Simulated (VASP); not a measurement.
# Driving VASP from ASE on BW, part 3 of 5

Do ASE scripts that read BW from different structure formats give one answer, and do several routes find one equilibrium volume? All runs use PBEsol. Left out of this account: 1 further run (fields: a reference on another mesh). The start is a cell from a database of measured crystal structures.

VASP 6.6.1; PBEsol; plane waves and PAW (B, W).

So far. Step 2 (A single point (PBEsol, through ASE)): The pressure is 2.63 GPa and the largest force 2.106 eV/Å, so the cell is not at a minimum at these settings. Step 3 (A single point (PBEsol, through ASE), try 2): The energy lies -1.93 meV an atom from the first script, since this cell and mesh sample the zone at other points.

## Step 4: Full relaxation (PBEsol, through ASE)

System of this step: BW. Symmetry: I4_1/amd, No. 141, tetragonal system. Conventional cell: a = 3.115 Å, b = 3.115 Å, c = 16.930 Å, α = 90.00°, β = 90.00°, γ = 90.00°. Nearest to B lie 2 B at 1.74 Å and 7 W at 2.24 to 2.62 Å. Nearest to W lie 7 B at 2.24 to 2.62 Å. Farther neighbours are not listed.

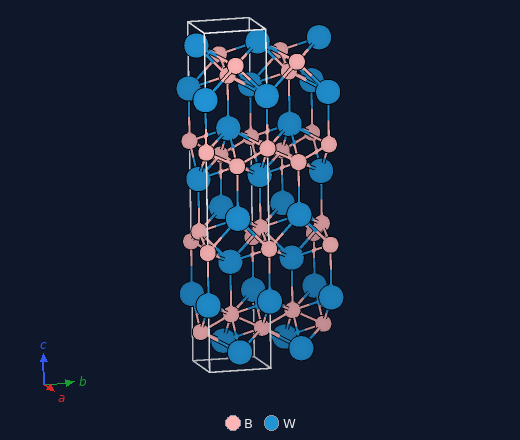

The cell of this step (boron pink, tungsten blue). 1×2×1 conventional cells are drawn. Some periodic images of atoms are drawn too.

Properties are meant for the cell that this level of theory prefers, so cell and atoms are relaxed first (ISIF = 3) until forces and stress are small; EDIFFG sets the threshold.

run.py reads:

```python
import numpy as np
from ase.calculators.vasp import Vasp
from ase.io import read

atoms = read('BW.cif')

calc = Vasp(
    xc='pbesol',
    pp='PBE',
    prec='Accurate',
    encut=420,
    ediff=1e-06,
    nelm=100,
    ismear=-1,
    sigma=0.05,
    lreal=False,
    algo='Normal',
    nbands=26,
    lasph=True,
    lorbit=11,
    lwave=False,
    lcharg=False,
    kpar=8,
    ibrion=2,
    nsw=60,
    isif=3,
    ediffg=-0.01,
    pp_version='64',
    setups={'B': '', 'W': ''},
    kpts=(10, 10, 10),
    gamma=True,
    txt='vasp.out',
)
atoms.calc = calc

print("energy (eV):", round(atoms.get_potential_energy(), 6))
print("Fermi level (eV):", round(calc.get_fermi_level(), 4))
print("forces (eV/A):")
print(np.round(atoms.get_forces(), 4))
print("stress (GPa, Voigt, tension positive):", np.round(atoms.get_stress() * 160.21766, 3))
print("cell (A, degrees):", np.round(atoms.cell.cellpar(), 4))
print("volume (A^3):", round(atoms.get_volume(), 4))
print("positions:")
print(np.round(atoms.get_scaled_positions(), 5))
```

BW.cif reads:

```cif
data_BW
_cell_length_a 3.11500000
_cell_length_b 3.11500000
_cell_length_c 8.74687587
_cell_angle_alpha 100.25698888
_cell_angle_beta 79.74301112
_cell_angle_gamma 90.00000000
_space_group_name_H-M_alt 'P1'
_space_group_name_Hall 'P 1'
_space_group_IT_number 1
loop_
_space_group_symop_operation_xyz
'x,y,z'
loop_
_atom_site_label
_atom_site_type_symbol
_atom_site_symmetry_multiplicity
_atom_site_Wyckoff_symbol
_atom_site_fract_x
_atom_site_fract_y
_atom_site_fract_z
_atom_site_occupancy
B1 B 1 a 0.3520000000 0.6480000000 0.2960000000 1
B2 B 1 a 0.1020000000 0.3980000000 0.7960000000 1
B3 B 1 a 0.3980000000 0.1020000000 0.2040000000 1
B4 B 1 a 0.6480000000 0.3520000000 0.7040000000 1
W1 W 1 a 0.1970000000 0.8030000000 0.6060000000 1
W2 W 1 a 0.9470000000 0.5530000000 0.1060000000 1
W3 W 1 a 0.5530000000 0.9470000000 0.8940000000 1
W4 W 1 a 0.8030000000 0.1970000000 0.3940000000 1
```

The projector-augmented-wave data sets are B and W (PBE family, release 64).

The run is started by

```
export ASE_VASP_COMMAND="mpirun -np 8 vasp_std"
python run.py
```

What it wrote:

```text
energy (eV): -87.110316
Fermi level (eV): 9.4186
forces (eV/A):
[[-0.      0.      0.0051]
 [-0.      0.      0.0051]
 [ 0.     -0.     -0.0051]
 [ 0.     -0.     -0.0051]
 [-0.      0.      0.002 ]
 [-0.      0.      0.002 ]
 [ 0.     -0.     -0.002 ]
 [ 0.     -0.     -0.002 ]]
stress (GPa, Voigt, tension positive): [-0.009 -0.009 -0.021 -0.     0.    -0.   ]
cell (A, degrees): [  3.1181   3.1181   8.7077 100.3139  79.6861  90.    ]
volume (A^3): 81.9015
positions:
[[0.34374 0.65626 0.31253]
 [0.09374 0.40626 0.81253]
 [0.40626 0.09374 0.18747]
 [0.65626 0.34374 0.68747]
 [0.19709 0.80291 0.60582]
 [0.94709 0.55291 0.10582]
 [0.55291 0.94709 0.89418]
 [0.80291 0.19709 0.39418]]
```

It took 1.7 min on 8 MPI ranks of Intel Xeon 6975P-C (Granite Rapids), shared host; peak memory 2.4 GiB.

The INCAR that ASE wrote:

```
ENCUT = 420.000000
SIGMA = 0.050000
EDIFF = 1.00e-06
EDIFFG = -1.00e-02
ALGO = Normal
GGA = PS
PREC = Accurate
IBRION = 2
ISIF = 3
ISMEAR = -1
KPAR = 8
LORBIT = 11
NBANDS = 26
NELM = 100
NSW = 60
LASPH = .TRUE.
LCHARG = .FALSE.
LWAVE = .FALSE.
LREAL = .FALSE.
```

The KPOINTS that ASE wrote:

```
KPOINTS created by Atomic Simulation Environment
0
Gamma
10 10 10
0 0 0
```

VASP's own log, vasp.out:

```text
[banner, memory and clock lines left out]
running    8 mpi-ranks, on    1 nodes
 distrk:  each k-point on    1 cores,    8 groups
 distr:  one band on    1 cores,    1 groups

 POSCAR found type information on POSCAR B W
 POSCAR found :  2 types and       8 ions
 [... a notice as in an earlier step ...]

 [... a notice as in an earlier step ...]

 LDA part: xc-table for (Slater+PW92), standard interpolation
 POSCAR, INCAR and KPOINTS ok, starting setup
 FFT: planning ... GRIDC
 FFT: planning ... GRID_SOFT
 FFT: planning ... GRID
 WAVECAR not read
 entering main loop
       N       E                     dE             d eps       ncg     rms          rms(c)
DAV:   1     0.913748857462E+02    0.91375E+02   -0.14596E+04  5304   0.107E+03
DAV:   2    -0.829906119031E+02   -0.17437E+03   -0.16644E+03  6292   0.283E+02
DAV:   3    -0.951806539327E+02   -0.12190E+02   -0.11814E+02  7680   0.603E+01
DAV:   4    -0.954717137734E+02   -0.29106E+00   -0.28880E+00  7190   0.932E+00
[... 1 cycle as in an earlier step ...]
DAV:   6    -0.868908259223E+02    0.85882E+01   -0.38854E+01  7086   0.272E+01    0.247E+01
DAV:   7    -0.866193737397E+02    0.27145E+00   -0.39924E+00  7194   0.107E+01    0.760E+00
DAV:   8    -0.865575348893E+02    0.61839E-01   -0.12731E-01  6586   0.209E+00    0.635E-01
DAV:   9    -0.865534750692E+02    0.40598E-02   -0.13910E-02  7008   0.580E-01    0.141E-01
DAV:  10    -0.865532779890E+02    0.19708E-03   -0.19686E-03  6682   0.229E-01    0.420E-02
DAV:  11    -0.865532617427E+02    0.16246E-04   -0.32338E-04  6528   0.876E-02    0.258E-02
DAV:  12    -0.865532584730E+02    0.32697E-05   -0.98835E-06  7102   0.180E-02    0.492E-03
DAV:  13    -0.865532576210E+02    0.85200E-06   -0.45510E-06  6190   0.988E-03
   1 F= -.86553258E+02 E0= -.86540801E+02  d E =-.865533E+02
 curvature:   0.00 expect dE= 0.000E+00 dE for cont linesearch  0.000E+00
 trial: gam= 0.00000 g(F)=  0.931E+00 g(S)=  0.606E-01 ort = 0.000E+00 (trialstep = 0.100E+01)
 search vector abs. value=  0.992E+00
 bond charge predicted
       N       E                     dE             d eps       ncg     rms          rms(c)
DAV:   1    -0.870091459600E+02   -0.45589E+00   -0.50979E+01  5332   0.402E+01    0.419E+00
DAV:   2    -0.869716015315E+02    0.37544E-01   -0.10778E+00  7050   0.649E+00    0.155E+00
DAV:   3    -0.869504392955E+02    0.21162E-01   -0.70654E-02  7008   0.140E+00    0.503E-01
DAV:   4    -0.869473121644E+02    0.31271E-02   -0.13489E-02  6692   0.516E-01    0.146E-01
DAV:   5    -0.869471894144E+02    0.12275E-03   -0.77664E-04  6940   0.174E-01    0.550E-02
DAV:   6    -0.869471836064E+02    0.58080E-05   -0.11331E-04  6814   0.593E-02    0.216E-02
DAV:   7    -0.869471781373E+02    0.54692E-05   -0.14976E-05  6646   0.197E-02    0.511E-03
DAV:   8    -0.869471783028E+02   -0.16553E-06   -0.49865E-07  3486   0.467E-03
   2 F= -.86947178E+02 E0= -.86936593E+02  d E =-.393921E+00
[... from here on, the cycles between the ionic steps are left out ...]
   3 F= -.86957998E+02 E0= -.86946919E+02  d E =-.404740E+00
   4 F= -.86927328E+02 E0= -.86918102E+02  d E =0.306698E-01
   5 F= -.87080602E+02 E0= -.87070639E+02  d E =-.122604E+00
   6 F= -.87117138E+02 E0= -.87106505E+02  d E =-.365365E-01
   7 F= -.87119906E+02 E0= -.87109335E+02  d E =-.393043E-01
   8 F= -.87120466E+02 E0= -.87109986E+02  d E =-.560267E-03
   9 F= -.87120573E+02 E0= -.87110063E+02  d E =-.666865E-03
  10 F= -.87120656E+02 E0= -.87110233E+02  d E =-.831533E-04
  11 F= -.87120765E+02 E0= -.87110305E+02  d E =-.191880E-03
  12 F= -.87120765E+02 E0= -.87110303E+02  d E =-.191750E-03
 curvature:  -0.30 expect dE=-0.122E-04 dE for cont linesearch -0.706E-08
 trial: gam= 0.06113 g(F)=  0.332E-04 g(S)=  0.708E-05 ort =-0.515E-05 (trialstep = 0.716E+00)
 search vector abs. value=  0.439E-04
 bond charge predicted
       N       E                     dE             d eps       ncg     rms          rms(c)
DAV:   1    -0.871207836679E+02   -0.18816E-04   -0.14612E-03  5338   0.203E-01    0.879E-03
DAV:   2    -0.871207835870E+02    0.80917E-07   -0.21676E-05  7488   0.277E-02    0.518E-03
DAV:   3    -0.871207827738E+02    0.81323E-06   -0.13263E-06  3484   0.603E-03
  13 F= -.87120783E+02 E0= -.87110316E+02  d E =-.181014E-04
 trial-energy change:   -0.000018  1 .order   -0.000019   -0.000029   -0.000009
 step:   1.0227(harm=  1.0227)  dis= 0.00048  next Energy=   -87.120785 (dE=-0.204E-04)
 reached required accuracy - stopping structural energy minimisation
```

From OUTCAR (step 4):

```text
  LATTYP: Found a body centered tetragonal cell.
 ALAT       =     3.1150000000
 C/A-ratio  =     5.4349919738

 Found    102 irreducible k-points:

   NELECT =      36.0000    total number of electrons

 E-fermi :   9.4186

 k-point     1 :       0.0000    0.0000    0.0000
  band No.  band energies     occupation
    ...
     14       6.1675      2.00000
     15       8.2992      2.00000
     16       8.2992      2.00000
     17       8.6532      2.00000
     18       9.3333      1.69236
     19       9.4973      0.34336
     20       9.4973      0.34336
     21       9.5886      0.06455
     22      10.0215      0.00001
     23      10.4970      0.00000
    ...

 k-point     2 :       0.1000    0.0000   -0.0000
  band No.  band energies     occupation
    ...
     17       8.4727      2.00000
     18       8.8081      1.99999
     19       9.3835      1.33750
     20       9.4248      0.93792
     21       9.4714      0.51589
     22      10.1809      0.00000
     23      10.8679      0.00000
     24      11.4436      0.00000
     25      11.7199      0.00000
     26      12.4832      0.00000

  Total        0.0044416      0.0044416      0.0105646      0.0000000      0.0000000     -0.0000000
  in kB        0.0868880      0.0868880      0.2066664      0.0000000      0.0000000     -0.0000000
  external PRESSURE =       0.1268141 kB  Pullay stress =       0.0000000 kB

  energy-cutoff  :      420.00
  volume of cell :       81.90
      direct lattice vectors                 reciprocal lattice vectors
     3.118079165  0.000000000  0.000000000     0.320710266 -0.000000000 -0.059354300
     0.000000000  3.118079165 -0.000000000    -0.000000000  0.320710266  0.059354300
     1.559039582 -1.559039582  8.423989570    -0.000000000  0.000000000  0.118708599

 POSITION                                       TOTAL-FORCE (eV/Angst)
 -----------------------------------------------------------------------------------
      1.55904      1.55904      2.63272        -0.000000      0.000000      0.005104
      1.55904      0.00000      6.84472        -0.000000      0.000000      0.005104
      1.55904      0.00000      1.57927         0.000000     -0.000000     -0.005104
      3.11808      0.00000      5.79127         0.000000     -0.000000     -0.005104
      1.55904      1.55904      5.10338        -0.000000      0.000000      0.001989
      3.11808      1.55904      0.89139        -0.000000      0.000000      0.001989
      3.11808      1.55904      7.53260         0.000000     -0.000000     -0.001989
      3.11808      0.00000      3.32061         0.000000     -0.000000     -0.001989
 -----------------------------------------------------------------------------------
    total drift:                               -0.000000      0.000000     -0.000000

  FREE ENERGIE OF THE ION-ELECTRON SYSTEM (eV)
  ---------------------------------------------------
  free  energy   TOTEN  =       -87.1207827738 eV

  energy  without entropy=      -87.0998492390  energy(sigma->0) =      -87.11031601

 reached required accuracy - stopping structural energy minimisation

 total charge
# of ion       s       p       d       tot
------------------------------------------
    1        0.663   1.250   0.000   1.913
    2        0.663   1.250   0.000   1.913
    3        0.663   1.250   0.000   1.913
    4        0.663   1.250   0.000   1.913
    5        0.590   0.788   4.467   5.845
    6        0.590   0.788   4.467   5.845
    7        0.590   0.788   4.467   5.845
    8        0.590   0.788   4.467   5.845
--------------------------------------------------
tot          5.015   8.149  17.868  31.032

[... 6 parts as in an earlier step ...]

[... 6 further parts left out ...]
```

CONTCAR:

```
B  W
   1.00000000000000
     3.1180791651280240    0.0000000000000000    0.0000000000001997
     0.0000000000000000    3.1180791651280240   -0.0000000000001997
     1.5590395824570842   -1.5590395824570831    8.4239895698087359
  B               W
     4     4
Direct
     0.3437366771334362    0.6562633228665639    0.3125266457331261
     0.0937366771334362    0.4062633228665638    0.8125266457331259
     0.4062633228665638    0.0937366771334362    0.1874733542668740
     0.6562633228665639    0.3437366771334362    0.6874733542668741
     0.1970922565061378    0.8029077434938624    0.6058154869877326
     0.9470922565061376    0.5529077434938624    0.1058154869877324
     0.5529077434938624    0.9470922565061376    0.8941845130122674
     0.8029077434938624    0.1970922565061378    0.3941845130122676
```

The run keeps the 16 symmetry operations of its start, so it cannot find a distortion of lower symmetry.

The steps of the relaxation:

```tsv
step	energy less that of the first step (eV)	largest force (eV/Å)	pressure (GPa)	volume (Å³)
1	0.0000	2.1064	2.63	82.14
2	-0.3939	0.8667	-9.72	84.15
3	-0.4047	0.6812	-8.31	83.86
4	-0.3741	0.3798	16.62	78.61
5	-0.5273	0.5066	2.56	81.30
6	-0.5639	0.2325	-0.28	82.01
7	-0.5666	0.0779	0.27	81.86
8	-0.5672	0.0181	-0.63	82.04
9	-0.5673	0.0169	-0.37	81.99
10	-0.5674	0.0266	0.33	81.83
11	-0.5675	0.0114	0.03	81.90
12	-0.5675	0.0106	0.02	81.90
13	-0.5675	0.0051	0.01	81.90
```

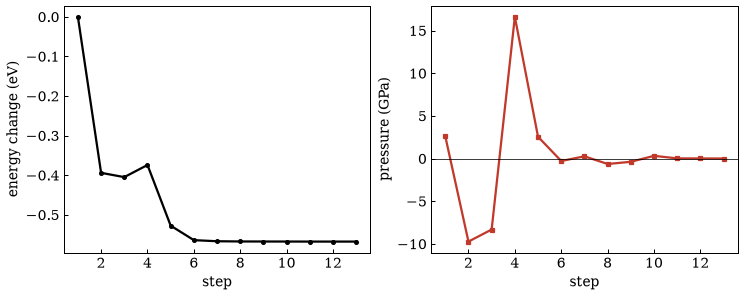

Energy and pressure along the relaxation.

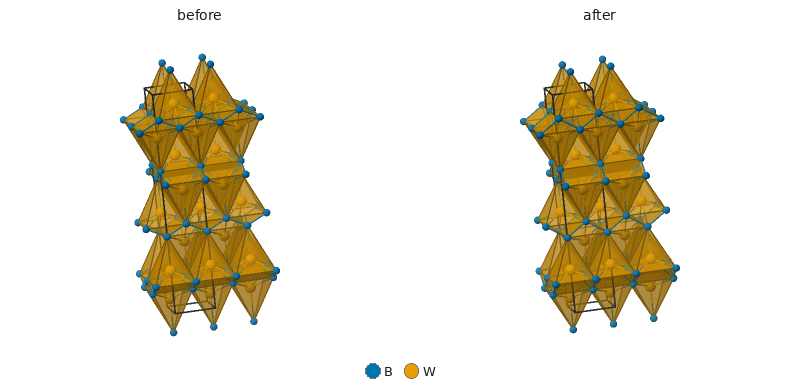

The structure before and after the relaxation, drawn at the same scale.

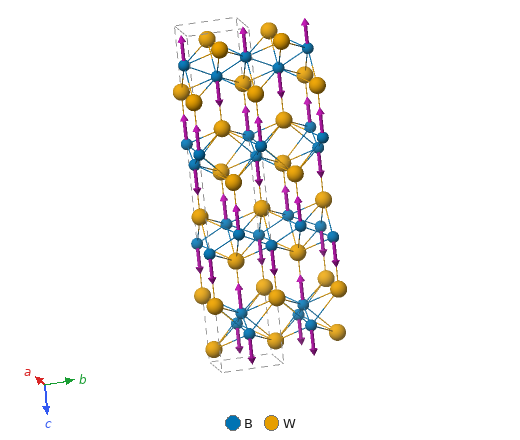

Displacements in the relaxation, exaggerated, measured against the changing cell; the longest in the cell stands for 0.14 Å. 1×2×1 conventional cells are drawn. Some periodic images of atoms are drawn too.

```tsv
conventional cell, symmetrised	before	after	change
a (Å)	3.115	3.118	+0.1 %
b (Å)	3.115	3.118	+0.1 %
c (Å)	16.930	16.848	-0.5 %
volume (Å³/atom)	10.27	10.24	-0.3 %
```

The atoms that moved most (Å, as changes of fractional coordinates times the final cell):

```tsv
atom	dx	dy	dz	length
B1	0.000	0.000	0.139	0.139
B3	0.000	0.000	-0.139	0.139
B4	0.000	0.000	-0.139	0.139
B2	0.000	0.000	0.139	0.139
```

The relaxed structure:

```
B W
1.0
     3.11808    0.00000    0.00000
     0.00000    3.11808    0.00000
     1.55904   -1.55904    8.42399
B W
4 4
Direct
  0.34374 0.65626 0.31253
  0.09374 0.40626 0.81253
  0.40626 0.09374 0.18747
  0.65626 0.34374 0.68747
  0.19709 0.80291 0.60582
  0.94709 0.55291 0.10582
  0.55291 0.94709 0.89418
  0.80291 0.19709 0.39418
```

This step gave:

* electrons: 36
* bands: 26
* irreducible k-points: 102
* free energy (TOTEN): -87.1208 eV
* energy at zero smearing: -87.1103 eV
* Fermi energy: 9.419 eV
* pressure: 0.01268 GPa
* SCF cycles over all ionic steps: 81

It ends with a largest force of 0.005 eV/Å and a pressure of 0.01 GPa.

(Part 3 of 5 ends here.)

[Lines on the potential files, build, host, timing and source positions are cut from VASP's logs without a mark.]

[Logs are printed without paths, hosts, clocks, repeated set-up lines and the standing remarks that a program may print on its own settings, such as how far it seeks lower states.]

[Hosts, paths, dates, database ids (printed as entryN), source tags and the programs' standing remarks are cut or masked in the printed files.]

[A measured line is paired with the nearest computed mode of its activity, which favours agreement.]

[In band tables of VASP the shares of atoms and orbitals are scaled to a sum of 1 inside the atoms' spheres.]
